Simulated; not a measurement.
# An O vacancy in zincblende ZnO, 63 atoms, charge 0, part 2 of 2

PAW. The steps go on from the part before.

**4. Elastic band between the two sites**

in.yaml

```yaml
crystal:
  lattice:
    - [9.097311, 0.000000, 0.000000]
    - [0.000000, 9.097311, 0.000000]
    - [0.000000, 0.000000, 9.097311]
  atoms:
    - { symbol: Zn, position: [0.999594, 0.999876, 0.999823] }
    - { symbol: Zn, position: [0.997825, 0.998073, 0.500849] }
    - { symbol: Zn, position: [0.997778, 0.500953, 0.998012] }
    - { symbol: Zn, position: [0.999089, 0.500789, 0.500725] }
    - { symbol: Zn, position: [0.500737, 0.998002, 0.997905] }
    - { symbol: Zn, position: [0.500544, 0.999267, 0.500657] }
    - { symbol: Zn, position: [0.500524, 0.500719, 0.999128] }
    - { symbol: Zn, position: [0.514306, 0.514599, 0.514592] }
    - { symbol: Zn, position: [0.250210, 0.250443, 0.999883] }
    - { symbol: Zn, position: [0.252250, 0.252477, 0.501071] }
    - { symbol: Zn, position: [0.252011, 0.748881, 0.997904] }
    - { symbol: Zn, position: [0.250954, 0.749434, 0.500581] }
    - { symbol: Zn, position: [0.748633, 0.252213, 0.997927] }
    - { symbol: Zn, position: [0.749172, 0.251250, 0.500540] }
    - { symbol: Zn, position: [0.749165, 0.749452, 0.998705] }
    - { symbol: Zn, position: [0.735899, 0.736075, 0.513875] }
    - { symbol: Zn, position: [0.250249, 0.999924, 0.250382] }
    - { symbol: Zn, position: [0.251952, 0.998005, 0.748832] }
    - { symbol: Zn, position: [0.252262, 0.501121, 0.252370] }
    - { symbol: Zn, position: [0.250903, 0.500627, 0.749428] }
    - { symbol: Zn, position: [0.748624, 0.997991, 0.252150] }
    - { symbol: Zn, position: [0.749213, 0.998834, 0.749289] }
    - { symbol: Zn, position: [0.749165, 0.500672, 0.251088] }
    - { symbol: Zn, position: [0.735734, 0.514103, 0.735964] }
    - { symbol: Zn, position: [0.999702, 0.250463, 0.250399] }
    - { symbol: Zn, position: [0.997731, 0.252254, 0.748815] }
    - { symbol: Zn, position: [0.997795, 0.748860, 0.252122] }
    - { symbol: Zn, position: [0.998597, 0.749466, 0.749398] }
    - { symbol: Zn, position: [0.500897, 0.252461, 0.252393] }
    - { symbol: Zn, position: [0.500361, 0.251155, 0.749343] }
    - { symbol: Zn, position: [0.500388, 0.749355, 0.251058] }
    - { symbol: Zn, position: [0.513768, 0.735873, 0.735786] }
    - { symbol: O, position: [0.124776, 0.125006, 0.124987] }
    - { symbol: O, position: [0.124826, 0.125121, 0.624963] }
    - { symbol: O, position: [0.124891, 0.625006, 0.125023] }
    - { symbol: O, position: [0.124848, 0.625136, 0.625084] }
    - { symbol: O, position: [0.624767, 0.125062, 0.125002] }
    - { symbol: O, position: [0.624861, 0.125106, 0.625012] }
    - { symbol: O, position: [0.624873, 0.625093, 0.124949] }
    - { symbol: O, position: [0.375645, 0.375842, 0.124745] }
    - { symbol: O, position: [0.379553, 0.379846, 0.623230] }
    - { symbol: O, position: [0.375472, 0.874135, 0.125185] }
    - { symbol: O, position: [0.379520, 0.870429, 0.626740] }
    - { symbol: O, position: [0.873871, 0.375663, 0.125206] }
    - { symbol: O, position: [0.870053, 0.379849, 0.626750] }
    - { symbol: O, position: [0.873899, 0.874124, 0.124766] }
    - { symbol: O, position: [0.870099, 0.870305, 0.622756] }
    - { symbol: O, position: [0.375613, 0.124829, 0.375799] }
    - { symbol: O, position: [0.375437, 0.125256, 0.874073] }
    - { symbol: O, position: [0.379604, 0.623278, 0.379787] }
    - { symbol: O, position: [0.379533, 0.626830, 0.870278] }
    - { symbol: O, position: [0.873848, 0.125251, 0.375628] }
    - { symbol: O, position: [0.873893, 0.124803, 0.874068] }
    - { symbol: O, position: [0.870098, 0.626800, 0.379731] }
    - { symbol: O, position: [0.870061, 0.622842, 0.870199] }
    - { symbol: O, position: [0.124557, 0.375877, 0.375803] }
    - { symbol: O, position: [0.124963, 0.375664, 0.874108] }
    - { symbol: O, position: [0.125005, 0.874127, 0.375610] }
    - { symbol: O, position: [0.124558, 0.874167, 0.874124] }
    - { symbol: O, position: [0.623004, 0.379919, 0.379788] }
    - { symbol: O, position: [0.626613, 0.379730, 0.870249] }
    - { symbol: O, position: [0.626554, 0.870292, 0.379694] }
    - { symbol: O, position: [0.622631, 0.870262, 0.870107] }
  symmetry: { detect: false }
kpoints:
  mp_grid: { grid: [1, 1, 1], shift: [0.25, 0.25, 0.25] }
hamiltonian:
  xc: pbesol
scf:
  occupations: { method: fermi_dirac, width: 0.01 }
neb:
  images: 5
  f_tol: 0.06
  max_iterations: 90
  relax_end_points: true
  final_atoms:
    - { symbol: Zn, position: [0.999594, 0.999876, 0.999823] }
    - { symbol: Zn, position: [0.997825, 0.998073, 0.500849] }
    - { symbol: Zn, position: [0.997778, 0.500953, 0.998012] }
    - { symbol: Zn, position: [0.999089, 0.500789, 0.500725] }
    - { symbol: Zn, position: [0.500737, 0.998002, 0.997905] }
    - { symbol: Zn, position: [0.500544, 0.999267, 0.500657] }
    - { symbol: Zn, position: [0.500524, 0.500719, 0.999128] }
    - { symbol: Zn, position: [0.514306, 0.514599, 0.514592] }
    - { symbol: Zn, position: [0.250210, 0.250443, 0.999883] }
    - { symbol: Zn, position: [0.252250, 0.252477, 0.501071] }
    - { symbol: Zn, position: [0.252011, 0.748881, 0.997904] }
    - { symbol: Zn, position: [0.250954, 0.749434, 0.500581] }
    - { symbol: Zn, position: [0.748633, 0.252213, 0.997927] }
    - { symbol: Zn, position: [0.749172, 0.251250, 0.500540] }
    - { symbol: Zn, position: [0.749165, 0.749452, 0.998705] }
    - { symbol: Zn, position: [0.735899, 0.736075, 0.513875] }
    - { symbol: Zn, position: [0.250249, 0.999924, 0.250382] }
    - { symbol: Zn, position: [0.251952, 0.998005, 0.748832] }
    - { symbol: Zn, position: [0.252262, 0.501121, 0.252370] }
    - { symbol: Zn, position: [0.250903, 0.500627, 0.749428] }
    - { symbol: Zn, position: [0.748624, 0.997991, 0.252150] }
    - { symbol: Zn, position: [0.749213, 0.998834, 0.749289] }
    - { symbol: Zn, position: [0.749165, 0.500672, 0.251088] }
    - { symbol: Zn, position: [0.735734, 0.514103, 0.735964] }
    - { symbol: Zn, position: [0.999702, 0.250463, 0.250399] }
    - { symbol: Zn, position: [0.997731, 0.252254, 0.748815] }
    - { symbol: Zn, position: [0.997795, 0.748860, 0.252122] }
    - { symbol: Zn, position: [0.998597, 0.749466, 0.749398] }
    - { symbol: Zn, position: [0.500897, 0.252461, 0.252393] }
    - { symbol: Zn, position: [0.500361, 0.251155, 0.749343] }
    - { symbol: Zn, position: [0.500388, 0.749355, 0.251058] }
    - { symbol: Zn, position: [0.513768, 0.735873, 0.735786] }
    - { symbol: O, position: [0.124776, 0.125006, 0.124987] }
    - { symbol: O, position: [0.124826, 0.125121, 0.624963] }
    - { symbol: O, position: [0.124891, 0.625006, 0.125023] }
    - { symbol: O, position: [0.124848, 0.625136, 0.625084] }
    - { symbol: O, position: [0.624767, 0.125062, 0.125002] }
    - { symbol: O, position: [0.624861, 0.125106, 0.625012] }
    - { symbol: O, position: [0.624873, 0.625093, 0.124949] }
    - { symbol: O, position: [0.375645, 0.375842, 0.124745] }
    - { symbol: O, position: [0.379553, 0.379846, 0.623230] }
    - { symbol: O, position: [0.375472, 0.874135, 0.125185] }
    - { symbol: O, position: [0.379520, 0.870429, 0.626740] }
    - { symbol: O, position: [0.873871, 0.375663, 0.125206] }
    - { symbol: O, position: [0.625000, 0.625000, 0.625000] }
    - { symbol: O, position: [0.873899, 0.874124, 0.124766] }
    - { symbol: O, position: [0.870099, 0.870305, 0.622756] }
    - { symbol: O, position: [0.375613, 0.124829, 0.375799] }
    - { symbol: O, position: [0.375437, 0.125256, 0.874073] }
    - { symbol: O, position: [0.379604, 0.623278, 0.379787] }
    - { symbol: O, position: [0.379533, 0.626830, 0.870278] }
    - { symbol: O, position: [0.873848, 0.125251, 0.375628] }
    - { symbol: O, position: [0.873893, 0.124803, 0.874068] }
    - { symbol: O, position: [0.870098, 0.626800, 0.379731] }
    - { symbol: O, position: [0.870061, 0.622842, 0.870199] }
    - { symbol: O, position: [0.124557, 0.375877, 0.375803] }
    - { symbol: O, position: [0.124963, 0.375664, 0.874108] }
    - { symbol: O, position: [0.125005, 0.874127, 0.375610] }
    - { symbol: O, position: [0.124558, 0.874167, 0.874124] }
    - { symbol: O, position: [0.623004, 0.379919, 0.379788] }
    - { symbol: O, position: [0.626613, 0.379730, 0.870249] }
    - { symbol: O, position: [0.626554, 0.870292, 0.379694] }
    - { symbol: O, position: [0.622631, 0.870262, 0.870107] }
```

On the command line:

```console
> dft run in.yaml --threads 8 --pin off --max-ram 118750MiB --runs-dir r --events-out ev --progress --plain --backend cuda --devices 0, --max-vram 170GiB
```

Only the run's report was kept, not its log:

| item | value |
| --- | --- |
| plane waves | 14771 |
| k points | 1 |
| bands | 348 |
| electrons | 570 |
| SCF iterations of the last step | 8 |
| free energy (eV) | -122383.4778 |
| E at zero smearing (eV) | -122383.4778 |
| Fermi energy (eV) | 8.774 |
| largest force (eV/Å) | 0.047 on atom 24 |

Wall time 26 s (1 × NVIDIA GB200 with 8 threads of Arm Neoverse-V2, shared host); peak host memory 2.3 GiB.

Images of the final band:

| image | path (Å) | energy (eV) | O45: x | y | z (Å) |
| --- | --- | --- | --- | --- | --- |
| 0 | 0.00 | 0.000 | 7.915 | 3.456 | 5.702 |
| 1 | 0.67 | 0.656 | 7.615 | 3.754 | 5.574 |
| 2 | 1.33 | 1.639 | 7.224 | 4.150 | 5.362 |
| 3 | 2.00 | 2.192 | 6.829 | 4.556 | 5.311 |
| 4 | 2.66 | 1.639 | 6.423 | 4.951 | 5.362 |
| 5 | 3.33 | 0.656 | 6.027 | 5.343 | 5.574 |
| 6 | 4.00 | 0.000 | 5.728 | 5.643 | 5.701 |

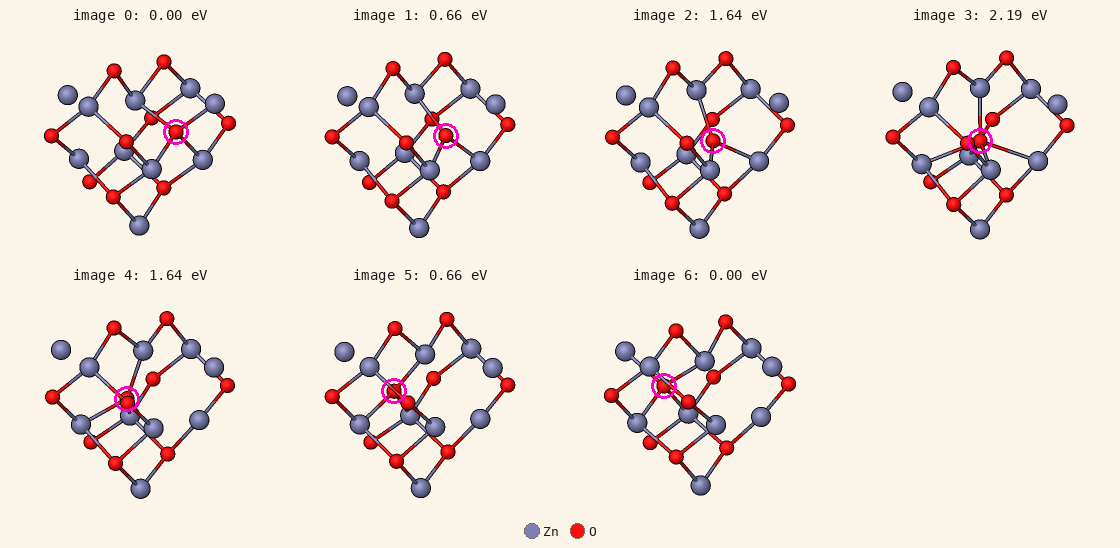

The atoms about the path in each image; O45 is ringed.

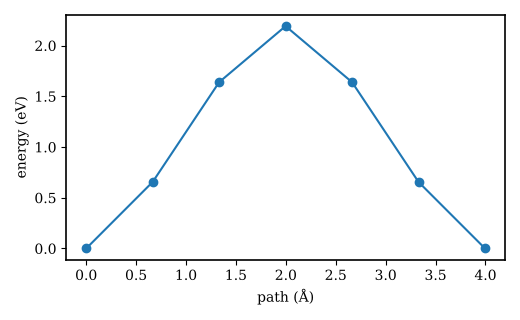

Energy along the path.

At the highest image the nearest atoms to O45 are Zn24 at 1.88 Å, Zn16 at 2.21 Å, Zn4 at 2.21 Å, Zn14 at 2.23 Å, Zn8 at 2.23 Å.

The barrier read from these images is 2.19 eV, at the single k point (¼, ¼, ¼) in a cell of 63 atoms.

**5. Single point with HSE06**

in.yaml

```yaml
crystal:
  lattice:
    - [9.097311, 0.000000, 0.000000]
    - [0.000000, 9.097311, 0.000000]
    - [0.000000, 0.000000, 9.097311]
  atoms:
    - { symbol: Zn, position: [0.000587, 0.002601, 0.998129] }
    - { symbol: Zn, position: [0.996156, 0.997839, 0.500108] }
    - { symbol: Zn, position: [0.008054, 0.498738, 0.006313] }
    - { symbol: Zn, position: [0.979112, 0.502622, 0.500222] }
    - { symbol: Zn, position: [0.499137, 0.997946, 0.998716] }
    - { symbol: Zn, position: [0.503928, 0.002561, 0.500291] }
    - { symbol: Zn, position: [0.491350, 0.501308, 0.006754] }
    - { symbol: Zn, position: [0.519906, 0.497303, 0.499894] }
    - { symbol: Zn, position: [0.247780, 0.249303, 0.998716] }
    - { symbol: Zn, position: [0.252396, 0.254092, 0.500290] }
    - { symbol: Zn, position: [0.252434, 0.750753, 0.998130] }
    - { symbol: Zn, position: [0.247675, 0.746323, 0.500109] }
    - { symbol: Zn, position: [0.751142, 0.241516, 0.006754] }
    - { symbol: Zn, position: [0.747137, 0.270075, 0.499893] }
    - { symbol: Zn, position: [0.748572, 0.758220, 0.006312] }
    - { symbol: Zn, position: [0.752456, 0.729277, 0.500223] }
    - { symbol: Zn, position: [0.250096, 0.000262, 0.250741] }
    - { symbol: Zn, position: [0.250107, 0.000274, 0.747445] }
    - { symbol: Zn, position: [0.249498, 0.500136, 0.261104] }
    - { symbol: Zn, position: [0.249513, 0.499949, 0.741229] }
    - { symbol: Zn, position: [0.749970, 0.999663, 0.261105] }
    - { symbol: Zn, position: [0.749783, 0.999678, 0.741228] }
    - { symbol: Zn, position: [0.749950, 0.500116, 0.240379] }
    - { symbol: Zn, position: [0.749515, 0.499691, 0.790644] }
    - { symbol: Zn, position: [0.000129, 0.249908, 0.254562] }
    - { symbol: Zn, position: [0.004781, 0.245263, 0.750683] }
    - { symbol: Zn, position: [0.005816, 0.755981, 0.242844] }
    - { symbol: Zn, position: [0.999203, 0.749368, 0.750988] }
    - { symbol: Zn, position: [0.494145, 0.244311, 0.243033] }
    - { symbol: Zn, position: [0.500557, 0.250722, 0.751409] }
    - { symbol: Zn, position: [0.499743, 0.750295, 0.254563] }
    - { symbol: Zn, position: [0.495099, 0.754945, 0.750683] }
    - { symbol: O, position: [0.123851, 0.125870, 0.126001] }
    - { symbol: O, position: [0.124453, 0.125548, 0.622317] }
    - { symbol: O, position: [0.133471, 0.625252, 0.126131] }
    - { symbol: O, position: [0.116223, 0.621296, 0.621711] }
    - { symbol: O, position: [0.624796, 0.116263, 0.126862] }
    - { symbol: O, position: [0.628654, 0.133584, 0.622502] }
    - { symbol: O, position: [0.621141, 0.628609, 0.121937] }
    - { symbol: O, position: [0.366097, 0.374961, 0.126862] }
    - { symbol: O, position: [0.383416, 0.378817, 0.622502] }
    - { symbol: O, position: [0.375705, 0.874017, 0.126001] }
    - { symbol: O, position: [0.375383, 0.874619, 0.622318] }
    - { symbol: O, position: [0.878442, 0.371307, 0.121938] }
    - { symbol: O, position: [0.750657, 0.500835, 0.583765] }
    - { symbol: O, position: [0.875087, 0.883637, 0.126131] }
    - { symbol: O, position: [0.871132, 0.866389, 0.621711] }
    - { symbol: O, position: [0.374024, 0.124189, 0.376723] }
    - { symbol: O, position: [0.374147, 0.124313, 0.874181] }
    - { symbol: O, position: [0.381917, 0.622020, 0.383804] }
    - { symbol: O, position: [0.375795, 0.623764, 0.868671] }
    - { symbol: O, position: [0.871854, 0.132084, 0.383805] }
    - { symbol: O, position: [0.873598, 0.125961, 0.868670] }
    - { symbol: O, position: [0.878761, 0.628927, 0.355068] }
    - { symbol: O, position: [0.880034, 0.630199, 0.888338] }
    - { symbol: O, position: [0.117281, 0.378281, 0.384434] }
    - { symbol: O, position: [0.124112, 0.375704, 0.869220] }
    - { symbol: O, position: [0.125883, 0.876048, 0.376417] }
    - { symbol: O, position: [0.125544, 0.875710, 0.873762] }
    - { symbol: O, position: [0.621186, 0.371353, 0.355525] }
    - { symbol: O, position: [0.619406, 0.369571, 0.889105] }
    - { symbol: O, position: [0.628116, 0.867447, 0.384434] }
    - { symbol: O, position: [0.625537, 0.874278, 0.869220] }
  symmetry: { detect: false }
kpoints:
  mp_grid: { grid: [1, 1, 1], shift: [0.25, 0.25, 0.25] }
hamiltonian:
  xc: hse06
scf:
  occupations: { method: fermi_dirac, width: 0.01 }
output:
  forces: true
  eigenvalues: true
  populations: true
  eigenstates: { kpoints: [[0.25, 0.25, 0.25]], e_range: [-6.0, 6.0], localisation: true }
```

On the command line:

```console
> dft run in.yaml --threads 8 --pin off --max-ram 118750MiB --runs-dir r --events-out ev --progress --plain --backend cuda --devices 0, --max-vram 170GiB
```

The log of this run was not kept. Its report gave:

| item | value |
| --- | --- |
| plane waves | 14771 |
| k points | 1 |
| bands | 348 |
| electrons | 570 |
| SCF iterations | 23 |
| outer exchange loops | 3 |
| free energy (eV) | -123802.4844 |
| E at zero smearing (eV) | -123802.4844 |
| Fermi energy (eV) | 8.953 |
| largest force (eV/Å) | 0.141 on atom 24 |

It took 16 s on 1 × NVIDIA GB200 with 8 threads of Arm Neoverse-V2, shared host; peak host memory 3.1 GiB.

The program warns that the k points sampled are too few to trust the gap.

Spacing of the frontier levels at the single k point (¼, ¼, ¼): 1.39 eV (8.258 to 9.648 eV).

Frontier states and how far they spread:

| level (eV) | spin | filling | atoms sharing it | main element | its share | largest atom |
| --- | --- | --- | --- | --- | --- | --- |
| 0.00 | both | 2.00 | 28.3 | Zn | 0.57 | – |
| 1.39 | both | 0.00 | 15.7 | Zn | 0.56 | Zn26 (0.14) |
| 1.80 | both | 0.00 | 55.0 | Zn | 0.54 | – |

**6. Summary of results**

This closing draws on all 2 parts.

```
                   level         time  top filled to lowest empty (eV)
      PBEsol, relaxation  3.7 s (GPU)                             1.83
                   HSE06   15 s (GPU)                             3.08
HSE06, at the band's top   16 s (GPU)                             1.39
```

| quantity | value |
| --- | --- |
| relaxation | 5 recorded steps, 0.77 eV gained |
| largest shift | 0.27 Å (Zn16) |
| barrier forwards, backwards | 2.19, 2.19 eV |
| jump | O by 3.09 Å |
| band iterations | 10 |
| top less start by HSE06 | 2.80 eV |

**Reading.** Relaxation gains 0.77 eV, with shifts up to 0.27 Å (Zn16). The PBEsol barrier is 2.19 eV forwards and 2.19 eV back, about 85 times kT at 300 K. The cell's size and k points aren't converged for it. The top is a first-order saddle. On the same two geometries HSE06 gives 2.80 eV. At the same k points, PBEsol gives a spacing 1.26 eV smaller than the 3.08 eV of HSE06. In a defect cell this spacing can involve defect levels, so it need not be the gap.
